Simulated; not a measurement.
# Molecular dynamics, with input and output: C2H7SSb (part 3 of 5)

C2H7SSb; UKS PBE/def2-SVP. It belongs to a series of runs on one base structure; here: dynamics from the start.

Geometry of the input (Å):
```
C  -1.0639  1.2806  -0.4016
Sb 0.4251  -0.2021  -1.0345
C  1.4557  -0.1953  0.9035
S  -1.0026  -2.1729  -0.5253
H  -0.5702  2.2685  -0.3055
H  -1.5018  0.9886  0.5719
H  -1.8641  1.3431  -1.1633
H  0.7225  -0.3094  1.7246
H  2.1791  -1.0321  0.9351
H  1.9989  0.7641  1.0200
H  -0.7132  -2.7903  -1.7044
```

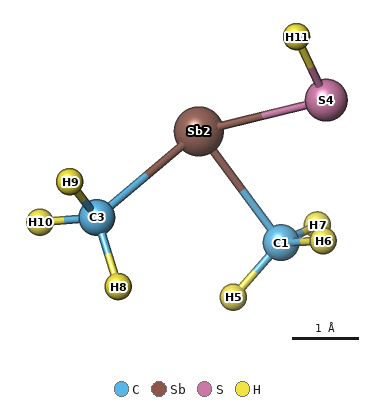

**Figure 1.** The geometry at step 45 of the log (ball-and-stick view, seen at a tilt; atoms are numbered from 1 in the order of the input).

Trajectory as extended XYZ, continued:
```
11
Properties=species:S:1:pos:R:3:forces:R:3 step=20 time_fs=10.0 energy=-19547.51420 temperature=1966.3
C    -1.1149    0.9664   -0.3439    1.0594   2.7133  -2.8911
Sb    0.4278   -0.2282   -1.0240    1.0525  -0.0487   0.7653
C     1.5567   -0.0066    0.9396    2.0090   1.1920  -2.3302
S    -1.0649   -2.0315   -0.6088   -0.7271  -0.8566   0.4222
H    -0.5392    1.8447   -0.0849    0.7811   1.1400   0.3166
H    -1.6924    0.9179    0.4915   -2.1960  -1.4050   3.0563
H    -1.6979    1.4096   -1.1611   -0.5447  -0.3447  -0.4156
H     1.2086    0.0716    1.9584   -0.9945   0.1763   0.6325
H     2.1639   -0.9249    0.8642    0.4879   0.0042   0.2247
H     2.2670    0.9324    0.6861   -1.1978  -1.8098   0.6184
H    -0.3973   -2.8634   -1.4078    0.2701  -0.7611  -0.3992
11
Properties=species:S:1:pos:R:3:forces:R:3 step=22 time_fs=11.0 energy=-19547.77149 temperature=2181.6
C    -1.1213    0.9480   -0.3428    0.4114   2.7948   0.1177
Sb    0.4284   -0.2308   -1.0227    1.2186  -0.0610   0.7082
C     1.5716    0.0146    0.9370    1.0280  -0.1930  -1.1330
S    -1.0714   -2.0191   -0.6176   -0.7369  -1.0052   0.3832
H    -0.4992    1.8211   -0.0596   -0.0191   0.4566   0.2106
H    -1.7588    0.8562    0.5210   -0.4845  -1.0572   0.8075
H    -1.6919    1.3759   -1.1464   -0.8978   0.1071  -1.0040
H     1.2268    0.1304    1.9845   -0.6483  -0.0667  -0.3182
H     2.1909   -0.9090    0.8587    0.1635   0.2119   0.3654
H     2.2541    0.8796    0.6868   -0.2713  -0.4237   0.2054
H    -0.3717   -2.8753   -1.3649    0.2364  -0.7634  -0.3428
11
Properties=species:S:1:pos:R:3:forces:R:3 step=25 time_fs=12.5 energy=-19547.43888 temperature=1900.7
C    -1.1305    0.9246   -0.3403   -0.4388   2.7166   3.0207
Sb    0.4294   -0.2348   -1.0205    1.4823  -0.0463   0.6072
C     1.5949    0.0457    0.9318   -1.6589  -3.4220   0.8862
S    -1.0817   -2.0010   -0.6305   -0.4654  -1.5537   0.0985
H    -0.4420    1.7922   -0.0184   -1.1600  -0.3473  -0.0156
H    -1.8629    0.7462    0.5748    1.5286  -0.3123  -1.5351
H    -1.6994    1.3282   -1.1430   -1.0355   0.4786  -1.2413
H     1.2434    0.2165    2.0155   -0.2196  -0.4297  -1.4346
H     2.2334   -0.8810    0.8575   -0.2499   0.3585   0.5396
H     2.2355    0.8001    0.6892    2.3158   2.9717  -0.9042
H    -0.3297   -2.9061   -1.3059   -0.0986  -0.4142  -0.0213
11
Properties=species:S:1:pos:R:3:forces:R:3 step=27 time_fs=13.5 energy=-19547.08429 temperature=1602.3
C    -1.1370    0.9118   -0.3360   -0.9468   2.6542   3.3298
Sb    0.4303   -0.2375   -1.0191    1.6397  -0.0010   0.5375
C     1.6092    0.0634    0.9289   -2.8429  -4.5456   1.6257
S    -1.0887   -1.9895   -0.6391   -0.1986  -2.0143  -0.0999
H    -0.4162    1.7699    0.0092   -1.6636  -0.5618  -0.1222
H    -1.9166    0.6682    0.5953    2.1694   0.1290  -2.1493
H    -1.7166    1.3016   -1.1553   -0.7047   0.4115  -0.7748
H     1.2512    0.2693    2.0205   -0.0562  -0.5916  -1.7414
H     2.2593   -0.8582    0.8629   -0.3985   0.2933   0.6115
H     2.2467    0.7772    0.6818    3.4120   4.2940  -1.4238
H    -0.3024   -2.9321   -1.2674   -0.4099  -0.0677   0.2071
11
Properties=species:S:1:pos:R:3:forces:R:3 step=29 time_fs=14.5 energy=-19547.08603 temperature=1600.3
C    -1.1442    0.9011   -0.3290   -1.4892   2.5121   2.8361
Sb    0.4313   -0.2402   -1.0175    1.7704   0.0718   0.4617
C     1.6213    0.0775    0.9273   -1.9542  -3.2394   1.2126
S    -1.0958   -1.9787   -0.6477    0.0390  -2.4425  -0.2246
H    -0.4061    1.7424    0.0357   -1.9177  -0.5324  -0.1544
H    -1.9498    0.5913    0.5955    2.4361   0.4804  -2.3125
H    -1.7404    1.2789   -1.1748   -0.1789   0.2187  -0.0382
H     1.2584    0.3165    2.0091   -0.0038  -0.6604  -1.6810
H     2.2815   -0.8327    0.8741   -0.4204   0.1205   0.6442
H     2.2891    0.7939    0.6612    2.4148   3.2102  -1.1087
H    -0.2791   -2.9588   -1.2269   -0.6961   0.2609   0.3647
11
Properties=species:S:1:pos:R:3:forces:R:3 step=31 time_fs=15.5 energy=-19547.25960 temperature=1746.3
C    -1.1527    0.8924   -0.3197   -1.9684   2.1739   1.9848
Sb    0.4324   -0.2428   -1.0160    1.8784   0.1769   0.3785
C     1.6318    0.0892    0.9266   -0.0370  -0.9335   0.0307
S    -1.1028   -1.9685   -0.6564    0.1962  -2.7821  -0.2555
H    -0.4143    1.7099    0.0607   -1.9127  -0.2847  -0.0934
H    -1.9598    0.5189    0.5737    2.4351   0.7329  -2.1785
H    -1.7659    1.2583   -1.1948    0.3265   0.0494   0.6589
H     1.2655    0.3575    1.9818   -0.0683  -0.6117  -1.2698
H     2.2998   -0.8060    0.8914   -0.3336  -0.1000   0.6399
H     2.3541    0.8407    0.6303    0.3898   1.0644  -0.3272
H    -0.2623   -2.9830   -1.1829   -0.9060   0.5145   0.4317
11
Properties=species:S:1:pos:R:3:forces:R:3 step=34 time_fs=17.0 energy=-19547.37172 temperature=1843.7
C    -1.1683    0.8824   -0.3032   -2.2940   1.3036   0.3407
Sb    0.4344   -0.2468   -1.0136    2.0165   0.4077   0.2487
C     1.6480    0.1055    0.9253    1.9544   1.1612  -1.9130
S    -1.1133   -1.9549   -0.6695    0.2371  -3.0757  -0.1467
H    -0.4598    1.6575    0.0973   -1.3956   0.4752   0.2157
H    -1.9322    0.4238    0.5035    1.8784   0.8027  -1.4131
H    -1.7974    1.2281   -1.2116    0.7845  -0.0250   1.2703
H     1.2743    0.4086    1.9205   -0.3895  -0.2820  -0.0962
H     2.3216   -0.7685    0.9288   -0.1109  -0.3967   0.5824
H     2.4542    0.9255    0.5799   -1.6486  -1.0733   0.5287
H    -0.2537   -3.0098   -1.1094   -1.0324   0.7024   0.3825
11
Properties=species:S:1:pos:R:3:forces:R:3 step=36 time_fs=18.0 energy=-19547.36012 temperature=1833.9
C    -1.1810    0.8772   -0.2916   -1.9680   0.7809  -1.0904
Sb    0.4359   -0.2494   -1.0120    2.0989   0.6111   0.1700
C     1.6605    0.1174    0.9227    2.5914   1.5432  -2.9709
S    -1.1202   -1.9470   -0.6784    0.1254  -3.1142  -0.0011
H    -0.5075    1.6273    0.1238   -0.7798   1.1628   0.5667
H    -1.8906    0.3698    0.4388    0.9627   0.4178  -0.3808
H    -1.8097    1.2077   -1.2084    0.8385   0.0472   1.3261
H     1.2760    0.4388    1.8768   -0.6915   0.0463   0.7895
H     2.3345   -0.7478    0.9608    0.0010  -0.5005   0.5266
H     2.5039    0.9720    0.5515   -2.1971  -1.6806   0.7864
H    -0.2601   -3.0194   -1.0557   -0.9815   0.6861   0.2779
11
Properties=species:S:1:pos:R:3:forces:R:3 step=38 time_fs=19.0 energy=-19547.30984 temperature=1791.7
C    -1.1953    0.8727   -0.2809   -0.9402   0.7780  -2.6573
Sb    0.4375   -0.2520   -1.0104    2.1769   0.8439   0.1012
C     1.6750    0.1305    0.9178    2.8635   1.5355  -3.4921
S    -1.1271   -1.9400   -0.6872   -0.0969  -3.0169   0.1752
H    -0.5628    1.6081    0.1557   -0.1936   1.7519   0.9309
H    -1.8402    0.3194    0.3707   -0.4059  -0.5230   1.0566
H    -1.8140    1.1879   -1.1927    0.6750   0.2039   1.0842
H     1.2711    0.4694    1.8404   -0.8962   0.2901   1.3111
H     2.3474   -0.7318    0.9978    0.0178  -0.4803   0.4599
H     2.5327    1.0026    0.5306   -2.3794  -1.9318   0.8899
H    -0.2759   -3.0226   -0.9994   -0.8209   0.5486   0.1406
11
Properties=species:S:1:pos:R:3:forces:R:3 step=40 time_fs=20.0 energy=-19547.30531 temperature=1790.2
C    -1.2103    0.8688   -0.2723    0.5301   1.3511  -3.5306
Sb    0.4394   -0.2545   -1.0087    2.2540   1.0868   0.0373
C     1.6919    0.1448    0.9101    2.7334   1.4090  -3.2042
S    -1.1340   -1.9339   -0.6960   -0.4143  -2.7831   0.3546
H    -0.6201    1.6054    0.1964    0.0445   1.8926   1.0966
H    -1.7935    0.2639    0.3126   -1.6489  -1.6980   2.3123
H    -1.8120    1.1701   -1.1668    0.2781   0.4386   0.5234
H     1.2578    0.5026    1.8162   -0.8311   0.2869   1.1663
H     2.3604   -0.7204    1.0393   -0.0752  -0.3267   0.3700
H     2.5389    1.0148    0.5181   -2.3117  -1.9451   0.8802
H    -0.2994   -3.0206   -0.9417   -0.5588   0.2879  -0.0058
11
Properties=species:S:1:pos:R:3:forces:R:3 step=43 time_fs=21.5 energy=-19547.61373 temperature=2051.0
C    -1.2318    0.8650   -0.2644    1.7440   1.2704  -1.5329
Sb    0.4425   -0.2580   -1.0063    2.3632   1.4224  -0.0545
C     1.7211    0.1683    0.8940    1.6164   0.8922  -1.5317
S    -1.1446   -1.9262   -0.7089   -0.9650  -2.2602   0.5552
H    -0.7062    1.6334    0.2763   -0.3538   0.9935   0.6520
H    -1.7528    0.1500    0.2665   -1.4683  -1.4706   2.0542
H    -1.8060    1.1521   -1.1213   -0.6646   0.8739  -0.7763
H     1.2241    0.5567    1.7983   -0.2473  -0.1306   0.0711
H     2.3779   -0.7082    1.1076   -0.3419   0.0752   0.1586
H     2.5080    0.9992    0.5146   -1.6282  -1.3915   0.5867
H    -0.3438   -3.0136   -0.8557   -0.0547  -0.2746  -0.1824
11
Properties=species:S:1:pos:R:3:forces:R:3 step=45 time_fs=22.5 energy=-19547.76244 temperature=2175.0
C    -1.2444    0.8638   -0.2610    1.7376   0.2270   0.8820
Sb    0.4448   -0.2603   -1.0046    2.4067   1.6145  -0.1014
C     1.7423    0.1850    0.8815    0.1073  -0.1705  -0.0091
S    -1.1520   -1.9220   -0.7173   -1.2620  -1.9373   0.6038
H    -0.7672    1.6653    0.3381   -0.7222   0.0468   0.0365
H    -1.7439    0.0559    0.2611   -0.5351   0.1702   0.9549
H    -1.8086    1.1500   -1.0984   -1.2057   1.0602  -1.4717
H     1.1979    0.5918    1.7888    0.2217  -0.4478  -0.6655
H     2.3859   -0.6997    1.1553   -0.5103   0.3665  -0.0360
H     2.4671    0.9716    0.5196   -0.4836  -0.2910   0.0437
H    -0.3747   -3.0114   -0.8003    0.2457  -0.6386  -0.2373
11
Properties=species:S:1:pos:R:3:forces:R:3 step=47 time_fs=23.5 energy=-19547.58306 temperature=2022.3
C    -1.2557    0.8628   -0.2569    1.3796  -0.5581   2.3614
Sb    0.4473   -0.2624   -1.0030    2.4118   1.7837  -0.1296
C     1.7636    0.2014    0.8691   -2.0882  -2.1322   1.6703
S    -1.1598   -1.9184   -0.7256   -1.4031  -1.7835   0.5897
H    -0.8349    1.6978    0.4001   -0.8942  -0.7781  -0.5745
H    -1.7403   -0.0366    0.2651    0.0969   1.7305   0.0896
H    -1.8224    1.1578   -1.0891   -1.2810   0.9784  -1.4759
H     1.1737    0.6227    1.7732    0.5870  -0.6546  -1.1389
H     2.3890   -0.6878    1.2027   -0.5975   0.6021  -0.2510
H     2.4221    0.9417    0.5248    1.3792   1.6492  -0.9000
H    -0.4033   -3.0152   -0.7471    0.4095  -0.8375  -0.2410
11
Properties=species:S:1:pos:R:3:forces:R:3 step=49 time_fs=24.5 energy=-19547.21404 temperature=1711.6
C    -1.2659    0.8613   -0.2509    0.6879  -0.7244   2.5535
Sb    0.4500   -0.2644   -1.0014    2.3806   1.9285  -0.1415
C     1.7832    0.2161    0.8579   -4.1639  -4.1632   3.0655
S    -1.1680   -1.9154   -0.7337   -1.3537  -1.8773   0.5543
H    -0.9111    1.7229    0.4568   -0.8347  -1.3305  -1.0352
H    -1.7360   -0.1130    0.2701    0.3261   2.6983  -0.3719
H    -1.8482    1.1748   -1.0935   -0.8306   0.6091  -0.7606
H     1.1551    0.6474    1.7468    0.7857  -0.7180  -1.3096
H     2.3865   -0.6702    1.2477   -0.5609   0.7200  -0.4450
H     2.3903    0.9277    0.5213    3.1747   3.6320  -1.8839
H    -0.4281   -3.0269   -0.6963    0.3889  -0.7744  -0.2255
11
Properties=species:S:1:pos:R:3:forces:R:3 step=51 time_fs=25.5 energy=-19547.08194 temperature=1598.7
C    -1.2756    0.8593   -0.2430   -0.1429  -0.5162   2.0112
Sb    0.4529   -0.2662   -0.9998    2.3185   2.0406  -0.1424
C     1.7996    0.2276    0.8492   -4.4212  -4.1850   3.1607
S    -1.1766   -1.9129   -0.7416   -1.1553  -2.1904   0.5432
H    -0.9951    1.7355    0.5037   -0.6023  -1.5950  -1.2948
H    -1.7288   -0.1638    0.2717    0.3148   3.1334  -0.5604
H    -1.8818    1.1975   -1.1050   -0.1517   0.1094   0.2004
H     1.1438    0.6653    1.7081    0.7815  -0.6339  -1.1863
H     2.3787   -0.6458    1.2885   -0.3831   0.6602  -0.5615
H     2.3877    0.9472    0.5004    3.2245   3.6426  -1.9381
H    -0.4493   -3.0458   -0.6476    0.2172  -0.4658  -0.2319
11
Properties=species:S:1:pos:R:3:forces:R:3 step=54 time_fs=27.0 energy=-19547.28595 temperature=1767.7
C    -1.2905    0.8556   -0.2282   -1.1087  -0.0836   0.9110
Sb    0.4575   -0.2686   -0.9974    2.1823   2.1413  -0.1277
C     1.8179    0.2392    0.8404   -1.9930  -0.8698   0.8822
S    -1.1902   -1.9104   -0.7531   -0.7665  -2.8062   0.6075
H    -1.1309    1.7260    0.5508   -0.0800  -1.4946  -1.2813
H    -1.7128   -0.1840    0.2642    0.0747   3.0616  -0.5565
H    -1.9331    1.2323   -1.1165    0.6685  -0.5366   1.2162
H     1.1401    0.6817    1.6301    0.3437  -0.2094  -0.5021
H     2.3612   -0.5983    1.3397    0.1009   0.2264  -0.5079
H     2.4353    1.0337    0.4382    0.7088   0.3712  -0.3238
H    -0.4780   -3.0812   -0.5789   -0.1308   0.1998  -0.3176
11
Properties=species:S:1:pos:R:3:forces:R:3 step=56 time_fs=28.0 energy=-19547.27121 temperature=1756.2
C    -1.3014    0.8531   -0.2173   -1.3589   0.2403   0.1326
Sb    0.4609   -0.2700   -0.9958    2.0637   2.1699  -0.1053
C     1.8279    0.2456    0.8358   -0.5346   0.8521  -0.8569
S    -1.1995   -1.9098   -0.7606   -0.5500  -3.1296   0.6840
H    -1.2231    1.7017    0.5669    0.2990  -1.1028  -0.9844
H    -1.7009   -0.1608    0.2525   -0.2192   2.4863  -0.3754
H    -1.9605    1.2499   -1.1110    0.9460  -0.8063   1.4531
H     1.1423    0.6895    1.5711   -0.2063   0.2533   0.1785
H     2.3500   -0.5632    1.3676    0.4662  -0.1678  -0.3438
H     2.4795    1.1009    0.3903   -0.5934  -1.3936   0.6217
H    -0.4982   -3.1033   -0.5367   -0.3125   0.5982  -0.4040
11
Properties=species:S:1:pos:R:3:forces:R:3 step=58 time_fs=29.0 energy=-19547.12781 temperature=1633.9
C    -1.3134    0.8507   -0.2063   -1.1512   0.8241  -0.8048
Sb    0.4643   -0.2712   -0.9943    1.9090   2.1727  -0.0687
C     1.8373    0.2527    0.8304    0.4094   1.6247  -2.1371
S    -1.2090   -1.9101   -0.7679   -0.4059  -3.2898   0.7589
H    -1.3125    1.6669    0.5737    0.6361  -0.4622  -0.4551
H    -1.6912   -0.1141    0.2373   -0.6906   1.2441   0.0344
H    -1.9789    1.2599   -1.0918    1.0082  -0.9309   1.3638
H     1.1425    0.6998    1.5139   -0.7827   0.7248   0.8091
H     2.3432   -0.5297    1.3923    0.7366  -0.4719  -0.1701
H     2.5184    1.1553    0.3481   -1.2564  -2.3081   1.1521
H    -0.5213   -3.1198   -0.4985   -0.4125   0.8726  -0.4827
11
Properties=species:S:1:pos:R:3:forces:R:3 step=60 time_fs=30.0 energy=-19546.92398 temperature=1459.3
C    -1.3263    0.8490   -0.1960   -0.3672   1.8841  -1.9023
Sb    0.4680   -0.2723   -0.9927    1.7050   2.1540  -0.0150
C     1.8471    0.2610    0.8234    0.8577   1.8426  -2.6760
S    -1.2186   -1.9114   -0.7749   -0.3375  -3.2595   0.8101
H    -1.3959    1.6279    0.5762    0.8781   0.3343   0.2304
H    -1.6883   -0.0561    0.2227   -1.3959  -0.8077   0.7380
H    -1.9878    1.2611   -1.0597    0.8503  -0.8900   0.9572
H     1.1354    0.7168    1.4641   -1.0588   0.9725   1.1002
H     2.3434   -0.5006    1.4153    0.8126  -0.5515  -0.0973
H     2.5455    1.1879    0.3168   -1.5202  -2.6684   1.3862
H    -0.5483   -3.1280   -0.4648   -0.4241   0.9895  -0.5314
11
Properties=species:S:1:pos:R:3:forces:R:3 step=63 time_fs=31.5 energy=-19546.70187 temperature=1271.7
C    -1.3458    0.8495   -0.1836    1.3567   3.0937  -2.5993
Sb    0.4737   -0.2736   -0.9903    1.3067   2.0941   0.0899
C     1.8630    0.2763    0.8090    0.5148   1.8040  -2.0041
S    -1.2333   -1.9152   -0.7850   -0.3542  -2.8837   0.7961
H    -1.5048    1.5774    0.5860    1.0587   1.2864   1.0604
H    -1.7113    0.0096    0.2163   -2.3094  -3.6179   1.6596
H    -1.9873    1.2478   -0.9969    0.1327  -0.4408  -0.2922
H     1.1070    0.7592    1.4084   -0.4962   0.6434   0.7279
H     2.3576   -0.4662    1.4477    0.5389  -0.2366  -0.2839
H     2.5590    1.1892    0.2946   -1.4672  -2.5781   1.3647
H    -0.5962   -3.1228   -0.4238   -0.2817   0.8355  -0.5192
11
Properties=species:S:1:pos:R:3:forces:R:3 step=65 time_fs=32.5 energy=-19546.80739 temperature=1359.4
C    -1.3577    0.8529   -0.1778    1.8089   1.9217  -1.2042
Sb    0.4776   -0.2742   -0.9888    1.0044   2.0342   0.1623
C     1.8742    0.2883    0.7973   -0.2618   1.4804  -0.9495
S    -1.2432   -1.9188   -0.7914   -0.4285  -2.4494   0.7007
H    -1.5650    1.5577    0.6040    1.1624   1.3857   1.0943
H    -1.7527    0.0146    0.2304   -1.9386  -3.1385   1.2608
H    -1.9844    1.2330   -0.9568   -0.6210   0.0831  -1.4344
H     1.0812    0.7956    1.3806    0.2501   0.1502   0.2660
H     2.3740   -0.4465    1.4661    0.2135   0.0903  -0.5272
H     2.5504    1.1592    0.2962   -1.1005  -2.0663   1.0717
H    -0.6316   -3.1092   -0.4027   -0.0889   0.5085  -0.4404
11
Properties=species:S:1:pos:R:3:forces:R:3 step=67 time_fs=33.5 energy=-19546.94897 temperature=1477.0
C    -1.3682    0.8577   -0.1729    1.3583  -0.1321   1.0430
Sb    0.4816   -0.2747   -0.9872    0.6969   1.9598   0.2293
C     1.8851    0.3014    0.7848   -1.4362   0.5739   0.3472
S    -1.2532   -1.9231   -0.7977   -0.5418  -1.8963   0.5314
H    -1.6139    1.5510    0.6322    1.3196   1.0587   0.6621
H    -1.8122   -0.0096    0.2562   -0.8623  -1.2331   0.2547
H    -1.9874    1.2190   -0.9303   -1.2502   0.5393  -2.3308
H     1.0578    0.8336    1.3554    0.9205  -0.3038  -0.0919
H     2.3924   -0.4260    1.4795   -0.1073   0.3508  -0.7458
H     2.5316    1.1097    0.3078   -0.2612  -0.9492   0.3996
H    -0.6679   -3.0908   -0.3858    0.1637   0.0320  -0.2988
```

Time and hardware: the PBE/def2-SVP dynamics run behind this (11 atoms in its input) took 14 min (wall time) on 2 threads of Arm Neoverse N1, with a peak memory of 0.2 GiB. The command was `dft run input.yaml --threads 2 --pin off --max-ram 3072MiB --backend cpu --events-out ev --progress --plain --runs-dir out`. The host was shared, and the program was a development build.
